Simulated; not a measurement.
# Pb on the In site in InP: how the atoms around it move

Pb on the In site in InP, a crystal with space group F4̄3m: charge state +1, in a supercell of 54 atoms whose total spin moment was set to 2 μB. The atoms were relaxed with r²SCAN.

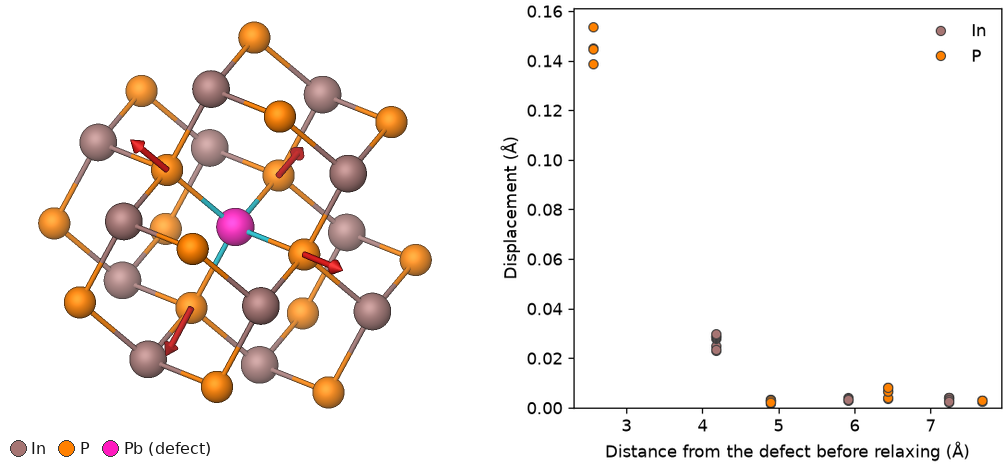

Left: the surroundings of the defect before relaxing, with arrows 10 times as long as the displacements. Right: how far each other atom moves.

The nearest neighbours of the Pb atom are four P. Their distance from it grows from 2.56 to 2.70 Å on average. The largest displacement of another atom is 0.15 Å; beyond 6.3 Å, half the shortest distance between a defect and its periodic image, no atom moves by more than 0.01 Å.

Cost of the run (relaxation of atoms, r2SCAN, spin-polarised, In26P27Pb, 54 atoms, charge +1, k-mesh 2×2×2, cutoff 500 eV): 20 min of wall time on 8 threads of Arm Neoverse V2, shared host.
